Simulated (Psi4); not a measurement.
**C2H4Cl (SMILES C[CH]Cl): UTPSSh/6-311+G(d,p)**

Aim: the energy change on altering one bond length of C2H4Cl at UTPSSh/6-311+G**, from 2 runs. 

The calculation is run with Psi4 1.11.

### Step 1. The system as given

The species is C2H4Cl (7 atoms), meant as a doublet with charge 0. As SMILES, `C[CH]Cl`. The shape is that of a GFN2-xTB optimisation.

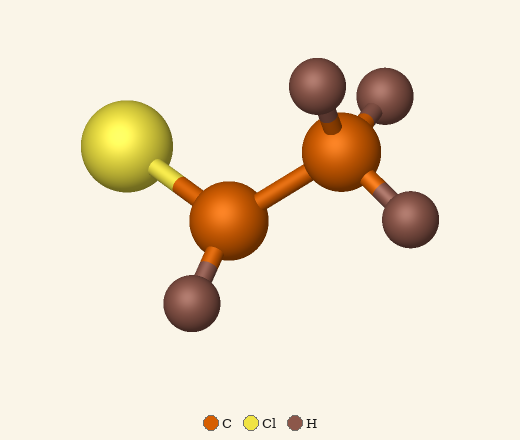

Viewed from a chosen angle; carbon orange, chlorine yellow, hydrogen brown.

### Step 2. The energy at UTPSSh/6-311+G(d,p)

File calc.inp:

```
memory 1600 MB

molecule {
  0 2
  C     -0.533830     0.394970    -0.116320
  C      0.502730    -0.635300     0.086250
  Cl     1.766560    -0.343370     1.180450
  H     -1.409210    -0.053070    -0.581990
  H     -0.187200     1.205590    -0.770050
  H     -0.820800     0.847010     0.832120
  H      0.681750    -1.415820    -0.630460
  symmetry c1
}

set basis 6-311+G**
set reference uks
set puream true
set e_convergence 1e-09
set d_convergence 1e-08
set scf_type pk
set dft_radial_points 99
set dft_spherical_points 590
set maxiter 200

energy_value, wavefunction = energy("tpssh", return_wfn=True)
oeprop(wavefunction, "MAYER_INDICES", "LOWDIN_CHARGES", "DIPOLE", title="TPSSH")
```

On the command line:

```
$ psi4 calc.inp calc.out -n 1
```

calc.out:

```text
[...]
  Running in c1 symmetry.
[...]
  Nuclear repulsion =   95.703095258200037
[...]
  Multiplicity = 2
[...]
  Nalpha       = 17
  Nbeta        = 16
[...]
    Number of basis functions: 98
[...]
   @UKS iter   1:  -538.38425716635368    4.87629e-02   9.24192e-03 ADIIS/DIIS
[...]
   @UKS iter  15:  -538.81901676230950   -1.47793e-12   2.02351e-09 DIIS
[...]
   @S^2 Observed:                7.551491016E-01
[...]
    Orbital Energies [Eh]
    ---------------------
    Alpha Occupied:
       1A   -101.402355     2A    -10.171371     3A    -10.121885
       4A     -9.391563     5A     -7.141324     6A     -7.133543
       7A     -7.131240     8A     -0.862410     9A     -0.733108
      10A     -0.590568    11A     -0.462183    12A     -0.426720
      13A     -0.413620    14A     -0.373514    15A     -0.342817
      16A     -0.296771    17A     -0.189254
    Alpha Virtual:
      18A      0.007932    19A      0.018279    20A      0.032075
      21A      0.046912    22A      0.049307    23A      0.080022
      24A      0.086689    25A      0.088736    26A      0.102168
[...]
  @UKS Final Energy:  -538.81901676230950
   => Energetics <=
    Nuclear Repulsion Energy =             95.7030952582000367
    One-Electron Energy =                -929.9478254781710120
    Two-Electron Energy =                 332.1156498511572295
    DFT Exchange-Correlation Energy =     -36.6899363934957705
    Empirical Dispersion Energy =           0.0000000000000000
    VV10 Nonlocal Energy =                  0.0000000000000000
    Total Energy =                       -538.8190167623095022
[...]
 Multipole Moments:
 ------------------------------------------------------------------------------------
     Multipole            Electronic (a.u.)      Nuclear  (a.u.)        Total (a.u.)
 ------------------------------------------------------------------------------------
 L = 1.  Multiply by 2.5417464519 to convert [e a0] to [Debye]
 Dipole X            :          5.5010398           -5.9279312           -0.4268914
 Dipole Y            :         -1.4307214            1.5050472            0.0743257
 Dipole Z            :          3.5254297           -3.9478587           -0.4224290
 Magnitude           :                                                    0.6051502
[...]
```

Run time: 1.7 min. Hardware: 1 thread of Intel Xeon at 2.60GHz (Ice Lake), shared host; peak memory 0.8 GiB.

### Step 3. The distorted shape: energy and forces at UTPSSh/6-311+G(d,p)

File input.dat:

```
memory 1.6 GB

molecule molecule1 {
  0 2
  C
  C 1 1.475448
  Cl 2 1.696986 1 119.44699
  H 1 1.9585 2 109.66009 3 -162.14966
  H 1 1.097552 2 112.06298 3 78.35686
  H 1 1.089142 5 107.17878 2 121.77911
  H 2 1.074678 1 122.18214 6 158.64701
  units angstrom
  symmetry c1
}

set reference uks
set puream true
set e_convergence 1e-09
set d_convergence 1e-08
set scf_type pk
set dft_radial_points 99
set dft_spherical_points 590
set maxiter 200

e_tot, wfn = gradient("tpssh/6-311+G**", return_wfn=True)
oeprop(wfn, "DIPOLE", "LOWDIN_CHARGES", "QUADRUPOLE", title="TPSSH")
```

On the command line:

```
$ psi4 -i input.dat -o output.dat -n 1
```

output.dat:

```text
[...]
  Running in c1 symmetry.
[...]
  Nuclear repulsion =   93.375062650286480
[...]
  Multiplicity = 2
[...]
  Nalpha       = 17
  Nbeta        = 16
[...]
    Number of basis functions: 98
[...]
   @UKS iter   1:  -538.11005024511746    1.40014e-01   9.97893e-03 ADIIS/DIIS
[...]
   @UKS iter  18:  -538.69967124012112   -9.09495e-13   5.33073e-09 DIIS
[...]
   @S^2 Observed:                8.648855494E-01
[...]
    Orbital Energies [Eh]
    ---------------------
    Alpha Occupied:
       1A   -101.417107     2A    -10.187461     3A    -10.167285
       4A     -9.406085     5A     -7.155948     6A     -7.147900
       7A     -7.145729     8A     -0.874657     9A     -0.724909
      10A     -0.590839    11A     -0.459402    12A     -0.430969
      13A     -0.416934    14A     -0.357873    15A     -0.313778
      16A     -0.299857    17A     -0.201845
    Alpha Virtual:
      18A     -0.091526    19A      0.011202    20A      0.020513
      21A      0.032134    22A      0.045503    23A      0.064055
      24A      0.081392    25A      0.084981    26A      0.087415
[...]
  @UKS Final Energy:  -538.69967124012112
   => Energetics <=
    Nuclear Repulsion Energy =             93.3750626502864804
    One-Electron Energy =                -924.9274693918433741
    Two-Electron Energy =                 329.3892329054189076
    DFT Exchange-Correlation Energy =     -36.5364974039832120
    Empirical Dispersion Energy =           0.0000000000000000
    VV10 Nonlocal Energy =                  0.0000000000000000
    Total Energy =                       -538.6996712401211198
[...]
  -Total Gradient:
     Atom            X                  Y                   Z
    ------   -----------------  -----------------  -----------------
       1       -0.009463663555    -0.019626990033    -0.005548179860
       2        0.001649053311    -0.022455580762     0.025013732986
       3       -0.006400973013     0.013524179389    -0.007510537239
       4        0.017630017923     0.054932649057    -0.019469779183
       5       -0.000967261003    -0.019915088754     0.007269452391
       6       -0.006238485937    -0.004354570254     0.005022847554
       7        0.003793198728    -0.002098985044    -0.004779118002
[...]
 Multipole Moments:
 ------------------------------------------------------------------------------------
     Multipole            Electronic (a.u.)      Nuclear  (a.u.)        Total (a.u.)
 ------------------------------------------------------------------------------------
 L = 1.  Multiply by 2.5417464519 to convert [e a0] to [Debye]
 Dipole X            :         -0.1593663           -0.0618341           -0.2212004
 Dipole Y            :         -5.1124613            5.1412742            0.0288129
 Dipole Z            :          5.9277807           -6.0188165           -0.0910358
 Magnitude           :                                                    0.2409301
 L = 2.  Multiply by 1.3450342976 to convert [e a0^2] to [Debye ang]
 Quadrupole XX       :        -26.8222932            6.6428386          -20.1794546
 Quadrupole XY       :         -1.8999600            1.3055094           -0.5944507
[...]
```

Run time: 2.3 min. Hardware: 1 thread of Intel Xeon at 2.60GHz (Ice Lake), shared host; peak memory 0.79 GiB.

### Step 4. Outcome

At UTPSSh/6-311+G**:

| quantity | value |
| --- | --- |
| first shape: total energy | -538.81902 Eh |
| first shape: dipole moment | 1.54 D |
| first shape: HOMO energy (highest over α and β) | -5.15 eV |
| first shape: LUMO energy (lowest over α and β) | -1.88 eV |
| first shape: ⟨S²⟩ | 0.755 |
| distorted shape: total energy | -538.69967 Eh |
| distorted shape: dipole moment | 0.61 D |
| distorted shape: HOMO energy (highest over α and β) | -5.49 eV |
| distorted shape: LUMO energy (lowest over α and β) | -2.49 eV |
| distorted shape: ⟨S²⟩ | 0.865 |
| distorted shape: largest force on an atom | 3.131 eV/Å |
| energy change with the C1–H4 bond stretched from 1.088 to 1.958 Å | 3.248 eV |

With the C1–H4 bond stretched from 1.088 to 1.958 Å the energy rises by 3.25 eV (75 kcal/mol). The first shape isn't relaxed at this level, so the change isn't measured from a minimum. ⟨S²⟩ (distorted shape) is 0.86 where a pure doublet has 0.75: the reference is spin-contaminated.
